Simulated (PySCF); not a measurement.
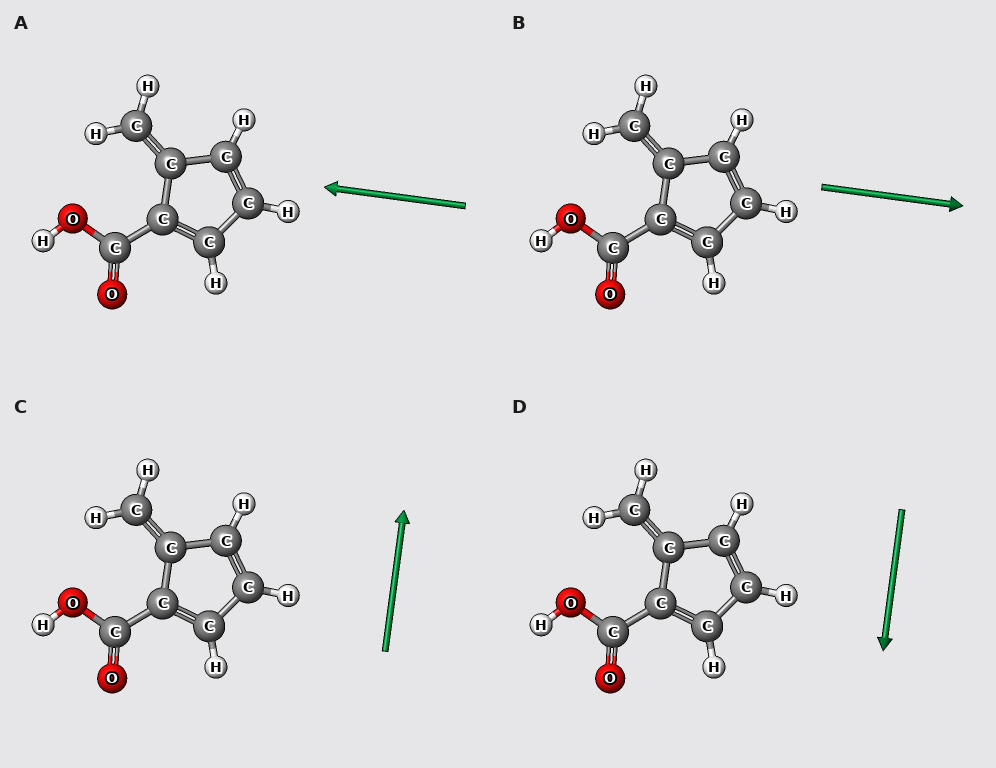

The same molecule four times, each with an arrow. The computed structure is the end point of a GFN2-xTB optimisation. No frequency run is at hand to confirm it as a minimum. Properties computed with PBE0/def2-SVPD, gas phase (PySCF 2.14.0).

**Which arrow points along the dipole moment, from the negative to the positive end?**

C. The dipole moment is 2.83 D.

Cost: the TDDFT PBE0/def2-SVPD run behind this (15 atoms in its input) took 63 s on one thread of Intel Xeon at 2.7 GHz, with a peak memory of 0.92 GiB. The host was shared with other jobs, which can slow a run.
